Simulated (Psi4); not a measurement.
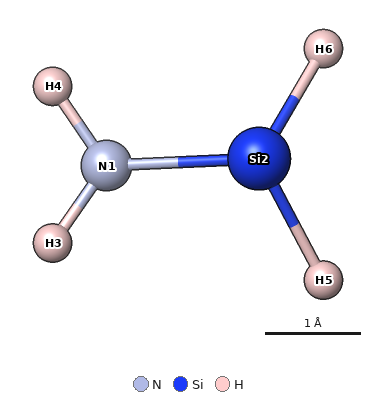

*The structure as given in the input (ball-and-stick view, seen on its broad side; atoms are numbered from 1 in the order of the input).*

Bond lengths as drawn: H–N 1.01 Å, H–Si 1.49 Å and N–Si 1.72 Å.

## SiNH$_{4}$: property calculation (part 1 of 2)

System: SiNH$_{4}$, multiplicity 2, SMILES N[SiH2].
Method: OMP2/cc-pVDZ, UHF (Psi4 1.11).

The geometry comes from this level: PBE0-D4/def2-TZVP.

Input (job.json):
```
{
  "schema_name": "qcschema_input",
  "schema_version": 1,
  "molecule": {
    "schema_name": "qcschema_molecule",
    "schema_version": 2,
    "symbols": ["N", "Si", "H", "H", "H", "H"],
    "geometry": [-0.11772994, -1.63177851, 0.03949528, 0.58090181, 1.54069371, 0.30537974, 1.06769526, -2.78904679, -0.90026553, -0.95166608, -2.54451623, 1.4883483, 1.24230595, 2.47138383, -2.27541923, -1.7415716, 2.83251049, 1.25534506],
    "molecular_charge": 0,
    "molecular_multiplicity": 2,
    "fix_symmetry": "c1"
  },
  "driver": "energy",
  "model": {
    "method": "omp2",
    "basis": "cc-pVDZ"
  },
  "keywords": {
    "reference": "uhf",
    "scf_type": "df",
    "mp2_type": "conv",
    "cachelevel": 0,
    "scf_properties": ["QUADRUPOLE", "DIPOLE"]
  }
}
```

Hardware: 1 thread of Intel Xeon @ 2.60GHz (Ice Lake), 24 GiB of memory available, shared host.

Launched with:
```bash
psi4 --qcschema job.json -n 1 --memory 1600MB
```

Log:
```
Psi4 1.11 release

   => Loading Basis Set <=

    Name: CC-PVDZ
    Role: ORBITAL
    Keyword: BASIS

         ---------------------------------------------------------
                                   SCF
                              UHF Reference
                        1 Threads,   1525 MiB Core
         ---------------------------------------------------------

  ==> Geometry <==

    Molecular point group: c1
    Full point group: C1

    Geometry (in Bohr), charge = 0, multiplicity = 2:

       Center              X                  Y                   Z               Mass
    ------------   -----------------  -----------------  -----------------  -----------------
         N           -0.426719920412    -2.071323977104    -0.148746956308    14.003074004430
         SI           0.271911829588     1.101148242896     0.117137503692    27.976926534650
         H            0.758705279588    -3.228592257104    -1.088507766308     1.007825032230
         H           -1.260656060412    -2.984061697104     1.300106063692     1.007825032230
         H            0.933315969588     2.031838362896    -2.463661466308     1.007825032230
         H           -2.050561580412     2.392965022896     1.067102823692     1.007825032230

  Running in c1 symmetry.

  Rotational constants: A =      3.09355  B =      0.46169  C =      0.42240 [cm^-1]
  Rotational constants: A =  92742.30213  B =  13841.06885  C =  12663.14855 [MHz]
  Nuclear repulsion =   57.591071191724176

  Charge       = 0
  Multiplicity = 2
  Electrons    = 25
  Nalpha       = 13
  Nbeta        = 12

  ==> Algorithm <==

  SCF Algorithm Type is DF.
  DIIS enabled.
  MOM disabled.
  Fractional occupation disabled.
  Guess Type is SAD.
  Energy threshold   = 1.00e-08
  Density threshold  = 1.00e-08
  Integral threshold = 1.00e-12

  ==> Primary Basis <==

  Basis Set: CC-PVDZ
    Blend: CC-PVDZ
    Number of shells: 26
    Number of basis functions: 52
    Number of Cartesian functions: 54
    Spherical Harmonics?: true
    Max angular momentum: 2

   => Loading Basis Set <=

    Name: (CC-PVDZ AUX)
    Role: JKFIT
    Keyword: DF_BASIS_SCF

  ==> Integral Setup <==

  DFHelper Memory: AOs need 0.007 GiB; user supplied 1.118 GiB.
  SCF_SUBTYPE=INCORE selected. In-core MEM_DF algorithm will be used.
  Using in-core AOs.

  ==> MemDFJK: Density-Fitted J/K Matrices <==

    J tasked:                   Yes
    K tasked:                   Yes
    wK tasked:                   No
    Memory [MiB]:              1144
    Algorithm:                 Core
    Schwarz Cutoff:           1E-12
    Mask sparsity (%):       0.0000
    Fitting Condition:        1E-10

   => Auxiliary Basis Set <=

  Basis Set: (CC-PVDZ AUX)
    Blend: CC-PVDZ-JKFIT
    Number of shells: 96
    Number of basis functions: 274
    Number of Cartesian functions: 311
    Spherical Harmonics?: true
    Max angular momentum: 3

  Minimum eigenvalue in the overlap matrix is 1.6041969204E-02.
  Reciprocal condition number of the overlap matrix is 3.6088011510E-03.
    Using symmetric orthogonalization.

  ==> Pre-Iterations <==

  SCF Guess: Superposition of Atomic Densities via on-the-fly atomic UHF (no occupation information).

   -------------------------
    Irrep   Nso     Nmo
   -------------------------
     A         52      52
   -------------------------
    Total      52      52
   -------------------------

  ==> Iterations <==

                           Total Energy        Delta E     RMS |[F,P]|

   @DF-UHF iter SAD:  -345.02515402314287   -3.45025e+02   0.00000e+00
   @DF-UHF iter   1:  -345.60292016474176   -5.77766e-01   7.44279e-03 DIIS/ADIIS
   @DF-UHF iter   2:  -345.66344729287351   -6.05271e-02   4.15406e-03 DIIS/ADIIS
   @DF-UHF iter   3:  -345.68467978145759   -2.12325e-02   6.86077e-04 DIIS/ADIIS
   @DF-UHF iter   4:  -345.68617581386445   -1.49603e-03   1.44252e-04 DIIS/ADIIS
   @DF-UHF iter   5:  -345.68627408666043   -9.82728e-05   5.67991e-05 DIIS
   @DF-UHF iter   6:  -345.68629494844771   -2.08618e-05   1.99870e-05 DIIS
   @DF-UHF iter   7:  -345.68629762005423   -2.67161e-06   5.31712e-06 DIIS
   @DF-UHF iter   8:  -345.68629778278665   -1.62732e-07   1.73522e-06 DIIS
   @DF-UHF iter   9:  -345.68629780023571   -1.74491e-08   6.77428e-07 DIIS
   @DF-UHF iter  10:  -345.68629780347874   -3.24303e-09   2.33210e-07 DIIS
   @DF-UHF iter  11:  -345.68629780387806   -3.99325e-10   7.24382e-08 DIIS
   @DF-UHF iter  12:  -345.68629780391518   -3.71188e-11   2.73051e-08 DIIS
   @DF-UHF iter  13:  -345.68629780392075   -5.57066e-12   8.44173e-09 DIIS
  Energy and wave function converged.

  ==> Post-Iterations <==

   @Spin Contamination Metric:   5.623962696E-03
   @S^2 Expected:                7.500000000E-01
   @S^2 Observed:                7.556239627E-01
   @S   Expected:                5.000000000E-01
   @S   Observed:                5.000000000E-01

    Orbital Energies [Eh]
    ---------------------

    Alpha Occupied:

       1A    -68.787532     2A    -15.547485     3A     -6.135488
       4A     -4.246245     5A     -4.238774     6A     -4.238409
       7A     -1.144048     8A     -0.716967     9A     -0.659287
      10A     -0.540508    11A     -0.474825    12A     -0.465567
      13A     -0.298526

    Alpha Virtual:

      14A      0.147409    15A      0.187795    16A      0.223203
      17A      0.244475    18A      0.250291    19A      0.410139
      20A      0.432070    21A      0.453345    22A      0.506813
      23A      0.544354    24A      0.572189    25A      0.623465
      26A      0.625917    27A      0.773983    28A      0.817949
      29A      0.928032    30A      0.962079    31A      1.058797
      32A      1.074629    33A      1.200929    34A      1.225017
      35A      1.412330    36A      1.473390    37A      1.579592
      38A      1.653903    39A      1.761725    40A      1.798632
      41A      1.862546    42A      1.914323    43A      2.045544
      44A      2.153149    45A      2.239238    46A      2.297292
      47A      2.363390    48A      2.598233    49A      2.600585
      50A      2.772196    51A      3.119407    52A      3.287293

    Beta Occupied:

       1A    -68.782604     2A    -15.541331     3A     -6.127824
       4A     -4.236096     5A     -4.235476     6A     -4.227205
       7A     -1.126894     8A     -0.686211     9A     -0.655519
      10A     -0.521692    11A     -0.459037    12A     -0.408128

    Beta Virtual:

      13A      0.079626    14A      0.163546    15A      0.220653
      16A      0.233636    17A      0.251477    18A      0.259367
      19A      0.431357    20A      0.436092    21A      0.510331
      22A      0.524897    23A      0.564436    24A      0.604461
      25A      0.654019    26A      0.661306    27A      0.798168
      28A      0.837628    29A      0.931138    30A      0.971789
      31A      1.081442    32A      1.085616    33A      1.205367
      34A      1.236655    35A      1.417407    36A      1.479332
      37A      1.590237    38A      1.662156    39A      1.769777
      40A      1.803976    41A      1.870858    42A      1.916976
      43A      2.046414    44A      2.159996    45A      2.244735
      46A      2.310591    47A      2.366696    48A      2.608627
      49A      2.611569    50A      2.776609    51A      3.123143
      52A      3.289804

    Final Occupation by Irrep:
              A
    DOCC [    12 ]
    SOCC [     1 ]
    NA   [    13 ]
    NB   [    12 ]

  @DF-UHF Final Energy:  -345.68629780392075

   => Energetics <=

    Nuclear Repulsion Energy =             57.5910711917241755
    One-Electron Energy =                -592.0530571164279081
    Two-Electron Energy =                 188.7756881207830588
    Total Energy =                       -345.6862978039206951

  UHF NO Occupations:
  HONO-2 :   11  A 1.9995854
  HONO-1 :   12  A 1.9978064
  HONO-0 :   13  A 1.0000000
  LUNO+0 :   14  A 0.0021936
  LUNO+1 :   15  A 0.0004146
  LUNO+2 :   16  A 0.0000789
  LUNO+3 :   17  A 0.0000718

Computation Completed

Properties will be evaluated at   0.000000,   0.000000,   0.000000 [a0]

Properties computed using the SCF density matrix

 Multipole Moments:

 ------------------------------------------------------------------------------------
     Multipole            Electronic (a.u.)      Nuclear  (a.u.)        Total (a.u.)
 ------------------------------------------------------------------------------------

 L = 1.  Multiply by 2.5417464519 to convert [e a0] to [Debye]
 Dipole X            :          0.9953425           -0.7994702            0.1958722
 Dipole Y            :          0.3464195           -0.8710430           -0.5246235
 Dipole Z            :          0.8054678           -0.5862640            0.2192038
 Magnitude           :                                                    0.6013701

 L = 2.  Multiply by 1.3450342976 to convert [e a0^2] to [Debye ang]
 Quadrupole XX       :        -26.0906505            9.5505027          -16.5401477
 Quadrupole XY       :         -9.0187457            8.6806902           -0.3380555
 Quadrupole XZ       :          4.8794321           -6.0621498           -1.1827177
 Quadrupole YY       :        -90.3235068           76.1911464          -14.1323604
 Quadrupole YZ       :         -1.5300283            1.1450514           -0.3849768
 Quadrupole ZZ       :        -26.4910611           10.4304375          -16.0606236
 Traceless XX        :         21.5444223          -22.5068595           -0.9624372
 Traceless YY        :        -42.6884340           44.1337842            1.4453502
 Traceless ZZ        :         21.1440117          -21.6269247           -0.4829130

 ------------------------------------------------------------------------------------

	total time  =          1 seconds =       0.02 minutes
 MINTS: Wrapper to libmints.

   Calculation information:
      Number of threads:                 1
      Number of atoms:                   6
      Number of AO shells:              26
      Number of SO shells:              26
      Number of primitives:             92
      Number of atomic orbitals:        54
      Number of basis functions:        52

      Number of irreps:                  1
      Integral cutoff                 1.00e-12
      Number of functions per irrep: [  52 ]

 OEINTS: Overlap, kinetic, potential, dipole, and quadrupole integrals
         stored in file 35.

      Computing two-electron integrals...done
      Computed 932117 non-zero two-electron integrals.
        Stored in file 33.
```

The Psi4 run behind this (6 atoms in its input) needed 13 s of wall time on one thread of Intel Xeon at 2.6 GHz (Ice Lake). The machine was shared, so the time is rough.
